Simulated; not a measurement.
## One crystal, many levels of theory: PtSSe/PtSSe (1T bilayer)

Wanted: a ladder of band gaps for PtSSe/PtSSe (1T bilayer), cheapest first.

Main program and level: unnamed code; density functionals, hybrids and G0W0, plane waves, PAW.

## Step 1: Starting point

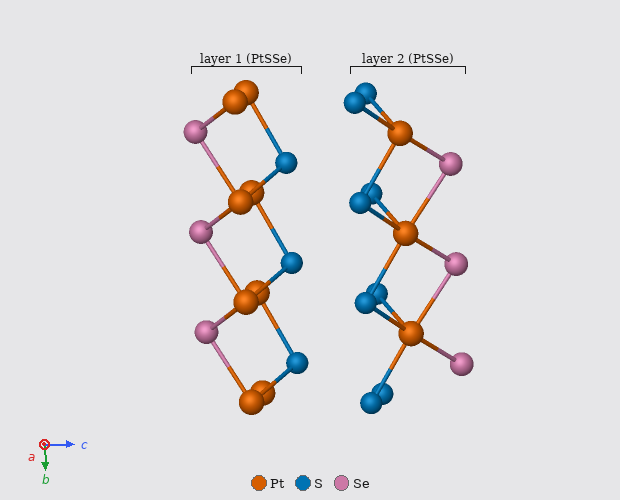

The starting structure, seen from the side, with the c axis across the page (platinum orange, sulfur blue, selenium pink). 1×3×1 cells are drawn. Bonds to atoms that aren't drawn are left out. Some periodic images of atoms are drawn too.

The cell holds 6 atoms: 2 Pt, 2 S and 2 Se. Its edges and angles: a = 3.594 Å, b = 3.594 Å, c = 38.100 Å, α = 90.0°, β = 90.0°, γ = 120.0°. Regions: layer 1 (PtSSe), 3 atoms (1 Pt, 1 S and 1 Se); layer 2 (PtSSe), 3 atoms (1 Pt, 1 S and 1 Se). Vacuum lies along c.

The structure was relaxed with PBEsol-D3(BJ). At the settings of the band run the largest force is still 0.11 eV/Å. The runs that relaxed it are not among those shown. Spin-orbit coupling is left out unless a step names it. The Coulomb interaction is cut off across the vacuum.

## Step 2: PBEsol on the 6×6×1 mesh

The cheap functional maps the bands first; the places of the edges decide which points the dearer methods must see.

This step: DFT, PBEsol, plane waves, PAW; PAW set soft_1.

File input.yaml:

```yaml
crystal:
  lattice:
    - [3.5939179393, 0.0, 0.0]
    - [-1.7969589697, 3.1124242346, 0.0]
    - [0.0, 0.0, 38.1]
  atoms:
    - { symbol: Pt, position: [0.0, 0.0, 0.4376916655] }
    - { symbol: S, position: [0.3333333333, 0.6666666667, 0.469094015] }
    - { symbol: Se, position: [0.6666666667, 0.3333333333, 0.4024793066] }
    - { symbol: Pt, position: [0.6666666667, 0.3333333333, 0.5623057712] }
    - { symbol: S, position: [0.0, 0.0, 0.5311928772] }
    - { symbol: Se, position: [0.3333333333, 0.6666666667, 0.5975206934] }
  periodic: [true, true, false]
kpoints:
  mp_grid: { grid: [6, 6, 1] }
  band_path:
    path:
      - [0, 0, 0]
      - [0.5, 0, 0]
      - [0.3333333333333, 0.3333333333333, 0]
      - [0, 0, 0]
    npoints: 10
hamiltonian:
  xc: pbesol
  pseudopotentials: { kind: paw, paw: { folder: soft_1 }, xc_functional: pbe }
scf:
  occupations: { method: fermi_dirac, width: 0.02 }
  n_extra_bands: 6
output:
  eigenvalues: true
  forces: true
  stress: true
  write_density: true
  write_potential: true
  elf: true
  volumetric_format: npy
```

Started as:

```sh
$ dft run input.yaml --threads 8 --pin off --max-ram 17510MiB --backend cpu --events-out ev --progress --plain --runs-dir out
```

Numbers of over 12 decimals in the logs are rounded to 6 here.

Log:

```text
scf.n_extra_bands = 6 over 40 filled bands (N_el = 80.0): the run solves 46 bands
Engine: dft, aarch64-unknown-linux-gnu
Pseudopotentials: kind: paw
Pseudopotential: Pt, paw, valence charge 18, recommended cutoff 420 eV (normal), soft_1/Pt.paw
Pseudopotential: S, paw, valence charge 6, recommended cutoff 420 eV (normal), soft_1/S.paw
Pseudopotential: Se, paw, valence charge 16, recommended cutoff 420 eV (normal), soft_1/Se.paw
Functional definition: PBEsol
  exchange = pbesol_x
  correlation = pbesol_c
Crystal: 6 atoms, lattice volume = 426.179 Å³
Basis set: ecut = 420 eV, 8191 PW (Γ), exchange–correlation on 50×50×512 points (8 copies of the dense FFT grid, shifted against one another)
Bands: 46, of which v1, the nominal top of the filled ones, is band 40 counted from 1 (39 counted from 0)
Symmetry: 6 space group operations
Space group: P3m1 (ITA 156), of the structure as read, at distance tolerance 7.5e-5 Å
k-points: 7 of 36 (time reversal used)
Non-local potential: Pt, projectors of the file, l = 0: 3, l = 1: 2, l = 2: 2, l = 3: 1
Non-local potential: S, projectors of the file, l = 0: 2, l = 1: 2, l = 2: 1
Non-local potential: Se, projectors of the file, l = 0: 2, l = 1: 2, l = 2: 3, l = 3: 1
PAW form: soft (Blöchl's): semilocal exchange-correlation on the pseudo side does not see the compensation charge
PAW frozen core: Pt, regenerated for the run's functional, and the local potential with it (the file was generated under x = pbe(κ = 0.804, μ = 0.219515), c = pbe(β = 0.066725))
PAW frozen core: S, regenerated for the run's functional, and the local potential with it (the file was generated under x = pbe(κ = 0.804, μ = 0.219515), c = pbe(β = 0.066725))
PAW frozen core: Se, regenerated for the run's functional, and the local potential with it (the file was generated under x = pbe(κ = 0.804, μ = 0.219515), c = pbe(β = 0.066725))
PAW one-centre angular grid: Pt, 590 points (default); XC on 64 Gauss nodes
PAW one-centre angular grid: S, 110 points (default); XC on 64 Gauss nodes
PAW one-centre angular grid: Se, 590 points (default); XC on 64 Gauss nodes
Initial density: superposition of atomic densities (neutral atoms: chi_scale 0, normalization atom)
Initial wavefunctions: pseudopotential atomic-orbital guess
Functional: x = pbesol(κ = 0.804, μ = 0.123457), c = pbesol(β = 0.046)
SCF iter   1: F=—  HF=-37393.373631 eV  |F-HF|=—  |Δ(HF+E_count)|=         —  Δρ=4.69e-2  dr2=1.08e1  ethr=3.10e-3  ⟨swp⟩=18.1  Hψ=2242  notcnv=0
preconditioner: auto → Resta (q_TF=auto, 2.064 Å⁻¹)  ε∞=3.0  [insulator: Δε(μ)=1.351 eV  Ē_g=8.474 eV  σ=0.020 eV  W_gap=1.00  n_scr=54 (ndim 8)  ℏωp=11.9 eV  f_vac=0.710  D(μ)=0.00/eV (n_scr^D=0)  ε∞_Penn≈3.0  vacuum switching on, ρ_ref=5.2e-3 e/Å³]
SCF iter   2: F=—  HF=-37391.944722 eV  |F-HF|=—  |Δ(HF+E_count)|=    1.43e0  Δρ=2.27e-2  dr2=3.92e0  ethr=3.10e-3  ⟨swp⟩=4.6  Hψ=1006  notcnv=0  defer=14
SCF iter   3: F=—  HF=-37391.257119 eV  |F-HF|=—  |Δ(HF+E_count)|=   6.88e-1  Δρ=1.00e-2  dr2=3.14e-1  ethr=3.10e-3  ⟨swp⟩=4.4  Hψ=702  notcnv=0  defer=11
SCF iter   4: F=—  HF=-37391.280084 eV  |F-HF|=—  |Δ(HF+E_count)|=   2.30e-2  Δρ=5.49e-3  dr2=9.71e-1  ethr=3.93e-4  ⟨swp⟩=4.9  Hψ=794  notcnv=0  defer=12  recentre
SCF iter   5: F=—  HF=-37391.220425 eV  |F-HF|=—  |Δ(HF+E_count)|=   5.97e-2  Δρ=1.41e-3  dr2=6.55e-2  ethr=3.93e-4  ⟨swp⟩=4.3  Hψ=487  notcnv=0  defer=12
SCF iter   6: F=—  HF=-37391.215525 eV  |F-HF|=—  |Δ(HF+E_count)|=   4.90e-3  Δρ=6.06e-4  dr2=3.08e-3  ethr=8.19e-5  ⟨swp⟩=3.9  Hψ=553  notcnv=0  defer=12
SCF iter   7: F=—  HF=-37391.216441 eV  |F-HF|=—  |Δ(HF+E_count)|=   9.17e-4  Δρ=4.35e-4  dr2=3.18e-3  ethr=3.85e-6  ⟨swp⟩=3.3  Hψ=745  notcnv=0  defer=12
SCF iter   8: F=—  HF=-37391.216177 eV  |F-HF|=—  |Δ(HF+E_count)|=   2.65e-4  Δρ=1.72e-4  dr2=3.56e-4  ethr=3.85e-6  ⟨swp⟩=2.1  Hψ=422  notcnv=0  defer=12
SCF iter   9: F=—  HF=-37391.216169 eV  |F-HF|=—  |Δ(HF+E_count)|=   7.85e-6  Δρ=6.41e-5  dr2=4.59e-5  ethr=4.44e-7  ⟨swp⟩=3.6  Hψ=674  notcnv=0  defer=12
SCF iter  10: F=—  HF=-37391.216439 eV  |F-HF|=—  |Δ(HF+E_count)|=   2.70e-4  Δρ=2.33e-5  dr2=3.01e-6  ethr=5.74e-8  ⟨swp⟩=3.1  Hψ=582  notcnv=0  defer=12
SCF iter  11: F=—  HF=-37391.216440 eV  |F-HF|=—  |Δ(HF+E_count)|=   1.21e-6  Δρ=9.74e-6  dr2=7.37e-7  ethr=3.76e-9  ⟨swp⟩=3.0  Hψ=657  notcnv=0  defer=12
SCF iter  12: F=—  HF=-37391.216440 eV  |F-HF|=—  |Δ(HF+E_count)|=   1.74e-7  Δρ=4.53e-6  dr2=6.67e-7  ethr=9.21e-10  ⟨swp⟩=3.6  Hψ=706  notcnv=0  defer=12
SCF iter  13: F=—  HF=-37391.216440 eV  |F-HF|=—  |Δ(HF+E_count)|=   3.81e-9  Δρ=2.77e-6  dr2=1.97e-7  ethr=8.33e-10  ⟨swp⟩=2.1  Hψ=392  notcnv=0  defer=12
SCF iter  14: F=-37391.216440 eV  HF=-37391.216440 eV  |F-HF|=1.46e-9  |Δ(HF+E_count)|=   3.94e-9  Δρ=9.26e-7  dr2=1.89e-8  ethr=1.25e-10  ⟨swp⟩=27.4  Hψ=3318  notcnv=0
SCF 1 converged in 14 iterations: F = -37391.216440 eV  dr2 = 1.89e-8
[...]
NSCF: frozen V_eff on 31 k-points
WARN: The output density's exchange-correlation potential varies sharply where the density is thin. Do not read a vacuum level from v_tot or v_xc, or from such a field of the output density. On a cell that repeats whose density bears no net charge and no dipole along the vacuum's axis use v_es (v_loc + v_h of the components); under efield.dipole_correction with no amplitude use v_es + v_field, which holds any externa [...]
SCF converged after 14 iterations
Free energy (F): -37391.216440 eV
Harris-Foulkes:  -37391.216440 eV  (|F-HF|=1.46e-9)
Internal energy: -37391.216440 eV  (E = F + TS)
E sigma→0 (E₀):  -37391.216440 eV
Fermi energy:    -4.591880 eV
--- Per-component energies (eV) ---
  E_band       = -2644.809842
  E_kinetic    = 1625.851425
  E_local      = -330838.838401  (includes V_loc(G=0)·N_el)
  E_nonlocal   = -221.986087
  E_hartree    = 164358.715879
  E_xc         = -807.506115
  E_vxc        = -888.096093  (∫ρ·V_xc dr)
  E_paw        = -24049.169651  (= ΣΔE_a)
  E_vpaw       = -1039.164696  (= ΣTr[D̂ρ^β])
  E_aug_tail   = 0.001516  (compensation charges beyond the density's cutoff)
  E_ewald      = 152539.000128
  E_core_change = 2.714865  (= ΣΔE_core)
  E_smearing   = -0.000000  (= −TS)
  E_closure    = -0.000000  (closes the sum)
  Σ components = -37391.216440   (vs F -37391.216440, Δ=0.00e0)
--- Forces (eV/Å), atoms counted from 1 ---
  atom   1  Pt    -0.00000000    -0.00000000    -0.11015405
  atom   2  S     -0.00000000    -0.00000000    -0.03781446
  atom   3  Se     0.00000000     0.00000000    -0.08558655
  atom   4  Pt    -0.00000000    -0.00000000     0.09220694
  atom   5  S     -0.00000000    -0.00000000     0.04359430
  atom   6  Se     0.00000000     0.00000000     0.09776384
  max |Σ_I F_I| component: 1.00e-5 eV/Å
--- 2D stress c σ (N/m, compression-positive) ---
        2.740068      -0.000000       0.000000
        0.000000       2.740068       0.000000
        0.000000       0.000000       0.000000
  P = ½ c Tr σ = 2.7401 N/m
--- Band table (eV; the first three rows and the last of 7) ---
  k-point 0: bands = [... 36 lower, -6.0054, -5.6914, -5.6914, -5.1537, -2.6805, -2.6805, -2.3329, -2.3329, ... 2 higher]
  k-point 1: bands = [... 36 lower, -6.0179, -5.9327, -5.6794, -4.9893, -3.8022, -3.5068, -3.0792, -2.6458, ... 2 higher]
  k-point 2: bands = [... 36 lower, -6.7512, -6.4175, -6.3517, -5.9691, -3.9061, -3.2684, -3.1753, -2.6571, ... 2 higher]
  k-point 6: bands = [... 36 lower, -6.7884, -6.7498, -6.4419, -6.2210, -4.2164, -3.9154, -3.5497, -2.9857, ... 2 higher]
```

It took 7.8 s on 8 threads of Arm Neoverse V1, shared host; peak memory 1.4 GiB.

This step gave:

* filled bands: 40
* gap: 0.4874 eV
* valence top at: k = (0.067, 0.067, 0.000)
* conduction bottom at: k = (0.267, 0.267, 0.000)
* least direct gap: 1.182 eV
* cell height: 38.1 Å
* thickness between outer atoms: 7.431 Å
* ionisation potential (top face): 4.831 eV
* electron affinity (top face): 4.343 eV

The gap is indirect, with the least direct gap 0.69 eV higher.

## Step 3: PBEsol+SOC on the 6×6×1 mesh

The many-body steps leave out spin-orbit coupling, so its effect is taken from a two-component run, with twice the bands.

This step: DFT, PBEsol with spin-orbit coupling, plane waves, PAW; PAW set soft_1.

input.yaml, as its differences from that of step 2:

```diff
@@ -17,13 +17,18 @@
     path:
-      - [0, 0, 0]
-      - [0.5, 0, 0]
-      - [0.3333333333333, 0.3333333333333, 0]
-      - [0, 0, 0]
-    npoints: 10
+      - [0.0, 0.0, 0.0]
+      - [0.5, 0.0, 0.0]
+      - [0.3333333333, 0.3333333333, 0.0]
+      - [0.0666666667, 0.0666666667, 0.0]
+      - [0.2666666667, 0.2666666667, 0.0]
+      - [0.1, 0.1, 0.0]
+    npoints: 1
 hamiltonian:
   xc: pbesol
-  pseudopotentials: { kind: paw, paw: { folder: soft_1 }, xc_functional: pbe }
+  pseudopotentials: { kind: paw_fr, paw: { folder: soft_1 }, xc_functional: pbe }
 scf:
   occupations: { method: fermi_dirac, width: 0.02 }
-  n_extra_bands: 6
+  n_extra_bands: 12
+magnetization:
+  noncollinear: true
+  spin_orbit: true
 output:
@@ -32,5 +37 @@
   stress: true
-  write_density: true
-  write_potential: true
-  elf: true
-  volumetric_format: npy
```

Log:

```text
[...]
non-collinear run that drives no moment, with spin-orbit: no starting moment large enough to seed its density (crystal.atoms[].spin), no starting occupations that ask for one, no magnetisation constraint and no magnetic field, so the semilocal B_xc is pinned to zero
Crystal: 6 atoms, lattice volume = 426.179 Å³
Basis set: ecut = 420 eV, 8191 PW (Γ), exchange–correlation on 50×50×512 points (8 copies of the dense FFT grid, shifted against one another)
Bands: 92, of which v1, the nominal top of the filled ones, is band 80 counted from 1 (79 counted from 0)
Symmetry: 6 space group operations + 6 with time reversal
[...]
k-points: 7 of 36 (time reversal used)
Projection manifold: j_resolved (fully-relativistic pseudo-atomic orbitals)
[...]
atom   2  S     -0.00000000    -0.00000000    -0.03542935
  atom   3  Se     0.00000000     0.00000000    -0.10245886
  atom   4  Pt    -0.00000000    -0.00000000     0.09325775
  atom   5  S     -0.00000000    -0.00000000     0.04371792
  atom   6  Se     0.00000000     0.00000000     0.11384698
  max |Σ_I F_I| component: 2.21e-5 eV/Å
--- 2D stress c σ (N/m, compression-positive) ---
        2.766946      -0.000000       0.000000
       -0.000000       2.766946       0.000000
        0.000000       0.000000       0.000000
  P = ½ c Tr σ = 2.7669 N/m
--- Band table (eV; the first three rows and the last of 7) ---
  k-point 0: bands = [... 76 lower, -5.5405, -5.5405, -5.1430, -5.1430, -2.7355, -2.7355, -2.6219, -2.6219, ... 8 higher]
  k-point 1: bands = [... 76 lower, -5.6402, -5.6222, -4.9751, -4.9598, -3.8385, -3.7588, -3.5459, -3.4763, ... 8 higher]
  k-point 2: bands = [... 76 lower, -6.2610, -6.2264, -5.8953, -5.8707, -3.8887, -3.8709, -3.2750, -3.2701, ... 8 higher]
  k-point 6: bands = [... 76 lower, -6.4654, -6.4162, -6.1723, -6.1415, -4.2097, -4.1767, -3.9024, -3.8948, ... 8 higher]
[key lines of the parts left out:]
SCF converged after 13 iterations
Magnetization: |M| = 0.0000 μB,  M = (+0.0000, +0.0000, +0.0000) μB
Free energy (F): -37459.541621 eV
Fermi energy:    -4.571710 eV
```

Run time: 33 s. Hardware: 8 threads; peak memory 3.9 GiB; 4.3 min of CPU time.

Numbers from this step:

| Property | Result |
| --- | --- |
| gap | 0.4521 eV |
| valence top at | k = (0.067, 0.067, 0.000) |
| conduction bottom at | k = (0.267, 0.267, 0.000) |
| least direct gap | 1.014 eV |
| cell height | 38.1 Å |
| thickness between outer atoms | 7.431 Å |
| ionisation potential (top face) | 4.797 eV |
| electron affinity (top face) | 4.345 eV |

The gap stands −0.04 eV against PBEsol.

## Step 4: HSE06 on the 6×6×1 mesh

HSE06 mixes in a quarter of exact exchange at short range. Exchange couples all pairs of k points, which makes a full band path dear, so levels are read on the mesh and at chosen points.

This step: DFT, HSE06, plane waves, PAW; PAW set soft_1.

input.yaml, as its differences from that of step 3:

```diff
@@ -25,13 +25,8 @@
 hamiltonian:
-  xc: pbesol
-  pseudopotentials: { kind: paw_fr, paw: { folder: soft_1 }, xc_functional: pbe }
+  xc: hse06
+  pseudopotentials: { kind: paw, paw: { folder: soft_1 } }
 scf:
-  occupations: { method: fermi_dirac, width: 0.02 }
-  n_extra_bands: 12
-magnetization:
-  noncollinear: true
-  spin_orbit: true
+  occupations: { method: fixed }
+  n_extra_bands: 6
 output:
   eigenvalues: true
-  forces: true
-  stress: true
```

Log:

```text
[...]
davidson cushion auto → on  (no smearing: the cushion is to keep the highest requested band from converging to the state above it; pin scf.eigensolver.cushion to override)
Crystal: 6 atoms, lattice volume = 426.179 Å³
Basis set: ecut = 420 eV, 8191 PW (Γ)
Bands: 46, of which v1, the nominal top of the filled ones, is band 40 counted from 1 (39 counted from 0)
Symmetry: 6 space group operations
[...]
k-points: 7 of 36 (time reversal used)
[...]
k-point 0: bands = [... 36 lower, -6.4589, -6.1129, -6.1129, -5.5151, -2.4141, -2.4141, -2.0187, -2.0187, ... 2 higher]
  k-point 1: bands = [... 36 lower, -6.5739, -6.5462, -6.1927, -5.4057, -3.6001, -3.2772, -2.8021, -2.3187, ... 2 higher]
  k-point 2: bands = [... 36 lower, -7.4712, -7.0835, -6.9893, -6.5536, -3.6610, -2.9873, -2.8885, -2.3068, ... 2 higher]
  k-point 6: bands = [... 36 lower, -7.7432, -7.6630, -7.2923, -7.0456, -3.9702, -3.6350, -3.2345, -2.6256, ... 2 higher]
  the weakly bound empty levels are not read free of the cell's end (exact_exchange)
[key lines of the parts left out:]
Free energy (F): -37802.071067 eV
Fermi energy:    -5.405659 eV
```

The job ended after 2.3 min (8 threads; peak memory 7.3 GiB; 17 min of CPU time).

Numbers from this step:

- gap: 1.122 eV
- valence top at: k = (0.067, 0.067, 0.000)
- conduction bottom at: k = (0.267, 0.267, 0.000)
- least direct gap: 1.806 eV
- ionisation potential (top face): 5.258 eV
- electron affinity (top face): 4.136 eV

The gap stands +0.63 eV against PBEsol.

[end of part 1 of 2]

[Paths, hosts, dates, memory and timing lines, banners, echoed tables and standing remarks are left out of the program output.]

[Logs are printed without paths, hosts, clocks, repeated set-up lines and the standing remarks that a program may print on its own settings, such as how far it seeks lower states.]

[Runs of the session that timed out or met a known fault of the program may be left out.]

[Cells called generated may have been cut or substituted from an entry of the Crystallography Open Database or the Materials Project.]

[Hosts, paths, dates, database ids (printed as entryN), source tags and the programs' standing remarks are cut or masked in the printed files.]
